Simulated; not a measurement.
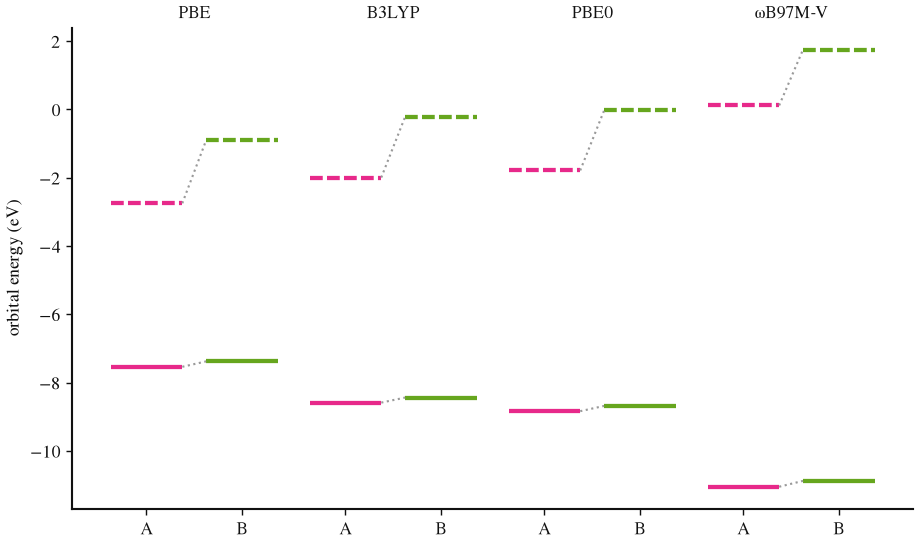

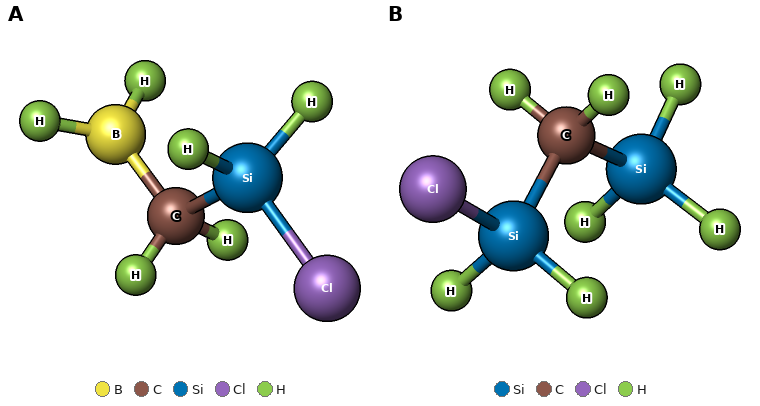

One change: A, CH₆BClSi (SMILES BC[SiH2]Cl), becomes B, CH₇ClSi₂ (SMILES [SiH3]C[SiH2]Cl). BH₂ on C is replaced by SiH₃. HOMO (solid) and LUMO (dashed) computed in def2-TZVPP at PBE0-D4/def2-TZVP geometries, both minima by their frequencies, gas phase. Empty levels above zero depend strongly on the basis.

What does the change do to HOMO and LUMO?

PBE: the HOMO rises by 0.16 eV, the LUMO rises by 1.85 eV, and the separation goes from 4.79 to 6.48 eV. B3LYP: the HOMO rises by 0.15 eV, the LUMO rises by 1.78 eV, and the separation goes from 6.59 to 8.22 eV. PBE0: the HOMO rises by 0.15 eV, the LUMO rises by 1.76 eV, and the separation goes from 7.05 to 8.65 eV. ωB97M-V: the HOMO rises by 0.17 eV, the LUMO rises by 1.64 eV, and the separation goes from 11.17 to 12.63 eV.

Do the functionals agree on the effect?

They agree on the direction for both levels; the HOMO shift lies between 0.15 and 0.17 eV and the LUMO shift between 1.64 and 1.85 eV, while the separations themselves differ by up to 6.4 eV between functionals.

Caveats: one conformer of each flexible molecule.
